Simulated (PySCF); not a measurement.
Geometry relaxation of GeLiH3O

- system: GeLiH3O
- method: RKS PBE-D4/def2-SVP, density fitting (PySCF 2.14.0)

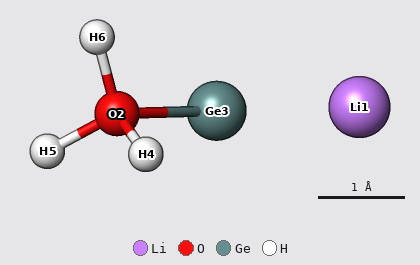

The input geometry (ball-and-stick view, seen at a tilt; atoms are numbered from 1 in the order of the input). Sticks mark near contacts. Bond lengths as drawn: Ge–O 1.73 Å and H–O 0.97 Å.

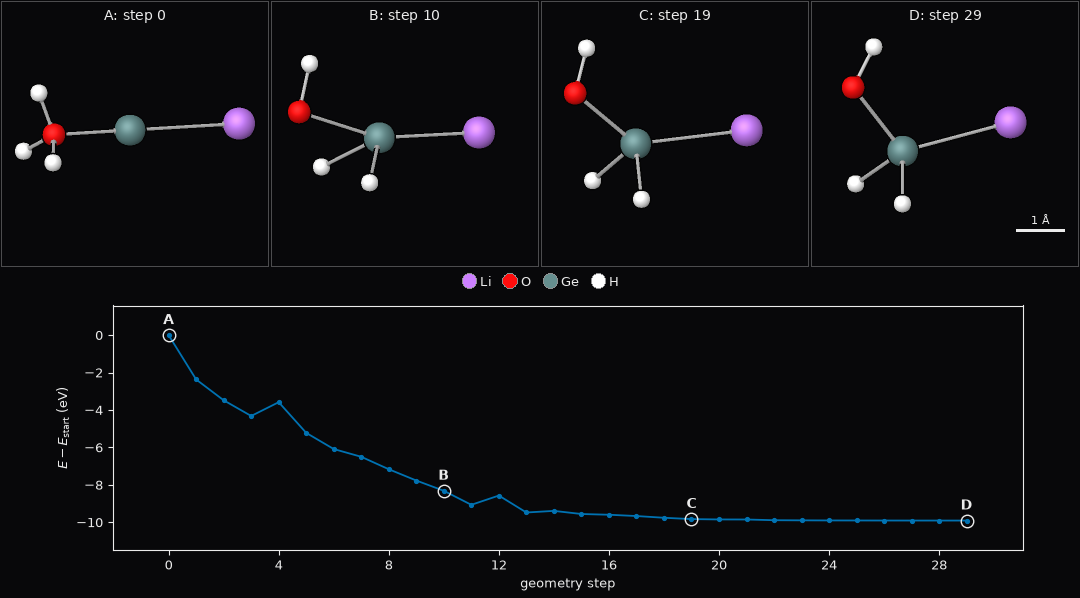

Frames of the relaxation (ball-and-stick view, seen at a tilt) above the curves, on which the letters mark them (the first geometry is step 0 here and step 1 in the log).

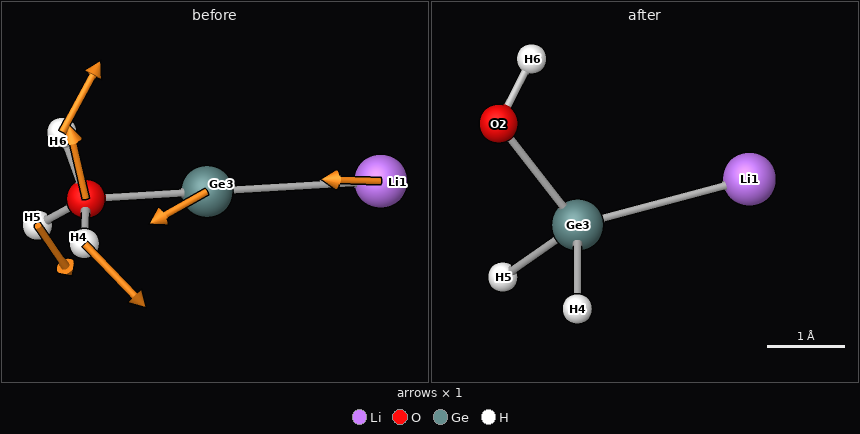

Before (left) and after (right) the relaxation, at one scale (ball-and-stick view, seen at a tilt). The orange arrows give the displacements, at true length. The energy falls by 9.903 eV in 29 geometry steps. Largest force component: 9.4 eV/Å at the start, 0.023 eV/Å at the end. The atom that moves furthest after the best rigid fit is H4 (1.19 Å). Largest moves by element: H 1.19 Å, O 1.07 Å, Ge 0.93 Å, Li 0.88 Å. Among the contacts that change: O2–H5 0.970 → 2.706 Å, O2–H4 0.970 → 2.667 Å, Ge3–H4 2.268 → 1.581 Å, O2–Ge3 1.728 → 1.852 Å. New bonds form: Ge3–H4 (2.27 → 1.58 Å), Ge3–H5 (2.27 → 1.58 Å). Bonds break: O2–H4 (0.97 → 2.67 Å), O2–H5 (0.97 → 2.71 Å). Among the angles that change: Li1–Ge3–O2 179.9° → 118.6°, Ge3–O2–H6 111.3° → 107.2°. (Atoms are counted from 1 in the order of the input.)

The input that produced these results follows, with the program's output.

Input
```python
import json, numpy as np
from pyscf import gto, scf, dft, mp, cc
EV, BOHR = 27.211386245988, 0.529177210903
mol = gto.M(atom="""
Li 1.356197 -2.997017 1.577647
O -0.212708 0.459752 -0.238318
Ge 0.430124 -0.959894 0.508572
H -0.863388 0.234419 -0.921503
H 0.486490 0.982946 -0.660562
H -0.654250 1.029844 0.410477
""", basis="def2-svp", charge=0, spin=0, max_memory=4335, verbose=0)
def mean_field(mol, dm=None):
    mf = dft.RKS(mol, xc="pbe").density_fit()
    mf.conv_tol = 1e-9; mf.grids.level = 4
    mf.kernel(dm0=dm)
    if not mf.converged: mf = mf.newton().run(mf.mo_coeff, mf.mo_occ)
    assert mf.converged
    return mf
def d4(mol):
    from pyscf.dispersion.dftd4 import DFTD4Dispersion
    real = gto.M(atom=[(mol.atom_pure_symbol(i), mol.atom_coord(i)) for i in range(6)], unit='B', charge=mol.charge, spin=None, basis='def2-svp', verbose=0)
    r = DFTD4Dispersion(real, xc="pbe", atm=True).get_dispersion(grad=True); return r["energy"], r["gradient"]
def energy_and_gradient(mol, dm=None):
    mf = mean_field(mol, dm); e, g = d4(mol)
    return mf, (mf.e_tot + e) * EV, (mf.nuc_grad_method().kernel()[:6] + g) * EV / BOHR
out = {}
# rational-function steps on a BFGS-updated Hessian; the first Hessian (eV/A^2) comes from GFN2-xTB
H = np.load("h0.npy"); x = mol.atom_coords(unit="A").ravel(); dm = old = None; trust = 0.2; steps = []
for it in range(90):
    mol.set_geom_(x.reshape(-1, 3), unit="A"); mf, e, g = energy_and_gradient(mol, dm); g = g.ravel(); dm = mf.make_rdm1()
    print(f"relax step {it + 1}: E = {e:.6f} eV, largest force component {abs(g).max():.4f} eV/A", flush=True); steps.append([e, x.reshape(-1, 3).tolist(), (-g).reshape(-1, 3).tolist()])
    if abs(g).max() < 0.03: out['converged'] = True; break
    if old is not None:
        s, z = x - old[0], g - old[1]
        if s @ z > 1e-8: H = H + np.outer(z, z) / (s @ z) - np.outer(H @ s, H @ s) / (s @ H @ s)
        trust = max(0.03, trust / 2) if e > old[2] + 1e-4 else min(0.35, trust * 1.3)
    w, V = np.linalg.eigh(H); w = np.maximum(abs(w), 0.08); f = V.T @ g; M = np.diag(np.append(w, 0.0)); M[-1, :-1] = M[:-1, -1] = f
    dx = V @ (-f / (w - np.linalg.eigvalsh(M)[0])); big = np.linalg.norm(dx.reshape(-1, 3), axis=1).max(); dx *= min(1, trust / big)
    old = (x, g, e); x = x + dx
out.update(energy=e, forces=steps[-1][2], positions=steps[-1][1], steps=steps)
out['s2'] = mf.spin_square()[0]; out['nelec'] = mol.nelec
print(f"Total energy {out['energy']:.6f} eV, <S^2> {out['s2']:.4f}")
json.dump(out, open("out.json", "w"), default=float)
```

Launch command:
```bash
OMP_NUM_THREADS=2 python run.py
```

What the program printed
```
relax step 1: E = -58788.525853 eV, largest force component 9.4179 eV/A
relax step 2: E = -58790.893149 eV, largest force component 2.1619 eV/A
relax step 3: E = -58792.004440 eV, largest force component 1.7871 eV/A
relax step 4: E = -58792.842338 eV, largest force component 2.6428 eV/A
relax step 5: E = -58792.106644 eV, largest force component 15.3855 eV/A
relax step 6: E = -58793.745861 eV, largest force component 2.2329 eV/A
relax step 7: E = -58794.608857 eV, largest force component 2.4356 eV/A
relax step 8: E = -58795.023455 eV, largest force component 3.0744 eV/A
relax step 9: E = -58795.687762 eV, largest force component 2.9340 eV/A
relax step 10: E = -58796.290903 eV, largest force component 3.6709 eV/A
relax step 11: E = -58796.839687 eV, largest force component 3.7699 eV/A
relax step 12: E = -58797.588334 eV, largest force component 2.8558 eV/A
relax step 13: E = -58797.093598 eV, largest force component 7.4048 eV/A
relax step 14: E = -58797.998698 eV, largest force component 1.8209 eV/A
relax step 15: E = -58797.912699 eV, largest force component 2.5278 eV/A
relax step 16: E = -58798.078816 eV, largest force component 2.6367 eV/A
relax step 17: E = -58798.118753 eV, largest force component 1.8791 eV/A
relax step 18: E = -58798.187880 eV, largest force component 1.6239 eV/A
relax step 19: E = -58798.280219 eV, largest force component 1.7976 eV/A
relax step 20: E = -58798.351096 eV, largest force component 0.3029 eV/A
relax step 21: E = -58798.369895 eV, largest force component 0.4668 eV/A
relax step 22: E = -58798.372272 eV, largest force component 1.5485 eV/A
relax step 23: E = -58798.411086 eV, largest force component 0.5381 eV/A
relax step 24: E = -58798.417869 eV, largest force component 0.3185 eV/A
relax step 25: E = -58798.423004 eV, largest force component 0.1222 eV/A
relax step 26: E = -58798.425143 eV, largest force component 0.2277 eV/A
relax step 27: E = -58798.427304 eV, largest force component 0.2119 eV/A
relax step 28: E = -58798.428675 eV, largest force component 0.1257 eV/A
relax step 29: E = -58798.429166 eV, largest force component 0.0558 eV/A
relax step 30: E = -58798.429295 eV, largest force component 0.0226 eV/A
Total energy -58798.429295 eV, <S^2> 0.0000
```

Trajectory as extended XYZ (Å, eV, eV/Å), 17 of the 30 frames kept, from step=1 to step=30
```
6
Properties=species:S:1:pos:R:3:forces:R:3 step=1 energy=-58788.52585
Li    1.3562   -2.9970    1.5776   -0.3673   0.6926  -0.0567
O    -0.2127    0.4598   -0.2383   -1.7059   3.9499  -2.3420
Ge    0.4301   -0.9599    0.5086    4.5337  -9.4179   3.4111
H    -0.8634    0.2344   -0.9215   -2.3111  -1.0910  -2.5810
H     0.4865    0.9829   -0.6606    2.7641   1.7462  -1.6228
H    -0.6542    1.0298    0.4105   -2.9122   4.1207   3.1912
6
Properties=species:S:1:pos:R:3:forces:R:3 step=3 energy=-58792.00444
Li    1.2731   -2.8411    1.5774    0.3432  -0.8940   0.8221
O    -0.3937    0.8278   -0.3570   -0.7419   1.6102  -0.8862
Ge    0.5223   -1.1312    0.5227    0.2851   0.0963  -1.7871
H    -0.8939   -0.0646   -0.9633    0.7575  -0.4715   1.0367
H     0.7607    0.8520   -0.6453   -0.2591  -1.0475   0.8359
H    -0.7243    1.1066    0.5406   -0.3861   0.7075  -0.0199
6
Properties=species:S:1:pos:R:3:forces:R:3 step=5 energy=-58792.10664
Li    1.4115   -3.1697    1.8111   -0.1847   0.3577  -0.0559
O    -0.6383    1.2778   -0.3799    4.7409  -3.1385 -15.3855
Ge    0.6142   -1.2086    0.2540   -0.7001   2.0042  -2.0615
H    -0.9274   -0.2962   -0.8750    1.4118  -0.1297   1.6166
H     0.9474    0.7356   -0.5182   -1.0026  -1.5257   1.1455
H    -0.8635    1.4122    0.3840   -4.2638   2.4320  14.7401
6
Properties=species:S:1:pos:R:3:forces:R:3 step=6 energy=-58793.74586
Li    1.3949   -3.0975    1.6936   -0.1933   0.3612  -0.0195
O    -0.6613    1.3332   -0.4202    0.2594  -0.6592   0.3690
Ge    0.5816   -1.1270    0.1919   -0.8010   2.2330  -2.1567
H    -0.9012   -0.3800   -0.8513    1.3846  -0.4295   1.3018
H     1.0000    0.6627   -0.4891   -0.6558  -1.6233   0.9055
H    -0.8693    1.3599    0.5509    0.0076   0.1188  -0.4010
6
Properties=species:S:1:pos:R:3:forces:R:3 step=8 energy=-58795.02346
Li    1.2424   -2.7811    1.5876   -0.2269   0.4497  -0.1474
O    -0.7557    1.4909   -0.3969    0.1061  -1.2787   3.0744
Ge    0.4695   -0.8582    0.0075    0.0056  -0.9420   2.4585
H    -0.7301   -0.8462   -0.7649   -1.9784  -0.3333  -1.9713
H     1.2873    0.2425   -0.3822    1.8596   1.7612  -1.2609
H    -0.9672    1.5030    0.6234    0.2344   0.3426  -2.1533
6
Properties=species:S:1:pos:R:3:forces:R:3 step=10 energy=-58796.29090
Li    0.9400   -2.3250    1.9260   -0.0412  -0.0261   0.2855
O    -0.5381    1.1353   -0.5353   -0.5775  -0.0888   3.6709
Ge    0.3321   -0.6976    0.3102   -0.9096   2.1414  -2.3069
H    -0.6913   -0.9440   -0.8934    0.4845  -1.1355   0.1758
H     1.3846    0.1472   -0.5209    0.7182  -0.9313   0.1107
H    -0.8816    1.4384    0.3885    0.3261   0.0412  -1.9376
6
Properties=species:S:1:pos:R:3:forces:R:3 step=12 energy=-58797.58833
Li    0.7464   -1.8301    2.0198   -0.0077  -0.2003   0.4757
O    -0.4911    0.9882   -0.5063   -1.7120   2.8558   0.8638
Ge    0.2435   -0.4219    0.2300    0.3595  -1.7757  -1.2847
H    -0.7247   -1.4192   -0.8781    1.3409   0.1365   0.8501
H     1.7079   -0.0503   -0.4231   -0.2607  -0.8224   0.0322
H    -0.9347    1.4882    0.2325    0.2783  -0.1952  -0.9360
6
Properties=species:S:1:pos:R:3:forces:R:3 step=14 energy=-58797.99870
Li    0.6204   -2.0314    2.1322   -0.1529   0.3769  -0.1324
O    -0.5641    1.1974   -0.4717    1.0257  -1.8209  -0.4307
Ge    0.2427   -0.4791    0.0979   -0.0943   1.2074  -0.5882
H    -0.6148   -1.4200   -0.9057    0.6642   0.1629  -0.0265
H     1.7849   -0.1509   -0.4648   -0.9506  -0.5190  -0.0247
H    -0.9241    1.6384    0.2869   -0.4919   0.5937   1.2018
6
Properties=species:S:1:pos:R:3:forces:R:3 step=15 energy=-58797.91270
Li    0.5766   -2.1187    1.9267   -0.0915   0.1881   0.1340
O    -0.5048    1.0807   -0.3415   -1.5409   2.5278   0.8533
Ge    0.2380   -0.4849    0.0494    1.3590   0.1899   1.9402
H    -0.5532   -1.2894   -0.8964   -0.5082  -1.1814  -1.6265
H     1.7036   -0.1060   -0.4283   -0.0309  -0.4665  -0.3883
H    -0.9154    1.6732    0.3642    0.8125  -1.2580  -0.9121
6
Properties=species:S:1:pos:R:3:forces:R:3 step=17 energy=-58798.11875
Li    0.6639   -2.0417    2.0163   -0.1332   0.2181   0.0540
O    -0.6038    1.1910   -0.3747    1.1649  -1.8791  -0.8314
Ge    0.2843   -0.4781    0.0936   -1.4791   1.1047  -0.1111
H    -0.5151   -1.3813   -0.9533    0.4031   0.0019  -0.0763
H     1.6546   -0.1421   -0.5101    0.5980  -0.0908  -0.5383
H    -0.9384    1.6073    0.4025   -0.5533   0.6449   1.5030
6
Properties=species:S:1:pos:R:3:forces:R:3 step=19 energy=-58798.28022
Li    0.5737   -1.8471    2.1347   -0.0971   0.1796  -0.0329
O    -0.5609    1.0930   -0.3393   -1.0352   1.7976   0.2092
Ge    0.2178   -0.4377    0.0904    0.7579  -1.5903  -0.0674
H    -0.4167   -1.4037   -1.0307    0.0793   0.0761   0.2055
H     1.6387   -0.2503   -0.6079    0.0409  -0.0539   0.0648
H    -0.9090    1.5988    0.4293    0.2538  -0.4106  -0.3794
6
Properties=species:S:1:pos:R:3:forces:R:3 step=21 energy=-58798.36990
Li    0.5412   -1.8177    2.1407   -0.0801   0.1487   0.0094
O    -0.5891    1.1349   -0.3397    0.0989  -0.2319  -0.2907
Ge    0.2426   -0.4636    0.0628   -0.0654  -0.1361  -0.2050
H    -0.4421   -1.4228   -1.0144    0.0702   0.0632   0.0653
H     1.6472   -0.2755   -0.6404    0.0803  -0.0078  -0.0463
H    -0.8607    1.5796    0.4702   -0.1042   0.1640   0.4668
6
Properties=species:S:1:pos:R:3:forces:R:3 step=23 energy=-58798.41109
Li    0.4248   -1.5546    2.2392   -0.0300   0.0569  -0.0188
O    -0.5982    1.1141   -0.3065    0.1002  -0.1908  -0.5381
Ge    0.2540   -0.4962   -0.0244    0.0065  -0.2051   0.3139
H    -0.4128   -1.4614   -1.0665   -0.1790  -0.0417  -0.1414
H     1.6483   -0.3540   -0.7257    0.2227   0.1464  -0.1159
H    -0.7933    1.4766    0.5623   -0.1209   0.2349   0.5009
6
Properties=species:S:1:pos:R:3:forces:R:3 step=25 energy=-58798.42300
Li    0.3937   -1.5172    2.2660   -0.0220   0.0400  -0.0038
O    -0.5944    1.1081   -0.3276    0.0245  -0.0805   0.1222
Ge    0.2532   -0.5083   -0.0141    0.0455  -0.0894  -0.0089
H    -0.4455   -1.4673   -1.0557   -0.0540  -0.0005  -0.0398
H     1.6552   -0.3513   -0.7300    0.0434   0.0420  -0.0200
H    -0.7565    1.4779    0.5580   -0.0384   0.0893  -0.0498
6
Properties=species:S:1:pos:R:3:forces:R:3 step=26 energy=-58798.42514
Li    0.3767   -1.4830    2.2778   -0.0166   0.0286  -0.0027
O    -0.5946    1.1035   -0.3297   -0.0063  -0.0060   0.2277
Ge    0.2533   -0.5135   -0.0206    0.0422  -0.0708   0.0290
H    -0.4596   -1.4714   -1.0531   -0.0270   0.0026  -0.0488
H     1.6583   -0.3532   -0.7322    0.0153   0.0232  -0.0295
H    -0.7490    1.4797    0.5576   -0.0086   0.0234  -0.1761
6
Properties=species:S:1:pos:R:3:forces:R:3 step=28 energy=-58798.42868
Li    0.3415   -1.4139    2.3056   -0.0082   0.0084  -0.0153
O    -0.5966    1.0949   -0.3347   -0.0462   0.0653   0.1243
Ge    0.2500   -0.5210   -0.0279    0.0135  -0.0471   0.0578
H    -0.4714   -1.4688   -1.0668    0.0148   0.0099  -0.0153
H     1.6576   -0.3481   -0.7330   -0.0002  -0.0023  -0.0266
H    -0.7688    1.4914    0.5393    0.0259  -0.0335  -0.1257
6
Properties=species:S:1:pos:R:3:forces:R:3 step=30 energy=-58798.42930
Li    0.3261   -1.4010    2.3030   -0.0041  -0.0017  -0.0006
O    -0.5990    1.0986   -0.3364   -0.0198   0.0067   0.0211
Ge    0.2490   -0.5183   -0.0286    0.0064   0.0015   0.0019
H    -0.4674   -1.4600   -1.0767    0.0026  -0.0004  -0.0006
H     1.6537   -0.3440   -0.7415   -0.0026   0.0010   0.0001
H    -0.7775    1.4992    0.5320    0.0173  -0.0066  -0.0226
```

Key numbers

- outcome: converged
- total energy: −58798.4293 eV
- largest force (length of the vector) at the end: 0.030 eV/Å
- hardware: 2 threads of INTEL XEON PLATINUM @ 2.10GHz, 23 GiB of memory available, shared host
- wall time: 4 min (CPU time 7.6 min)
- peak memory: 0.7 GiB

Hardware: 2 threads of Intel Xeon Platinum 8581C. The machine was shared with other jobs.
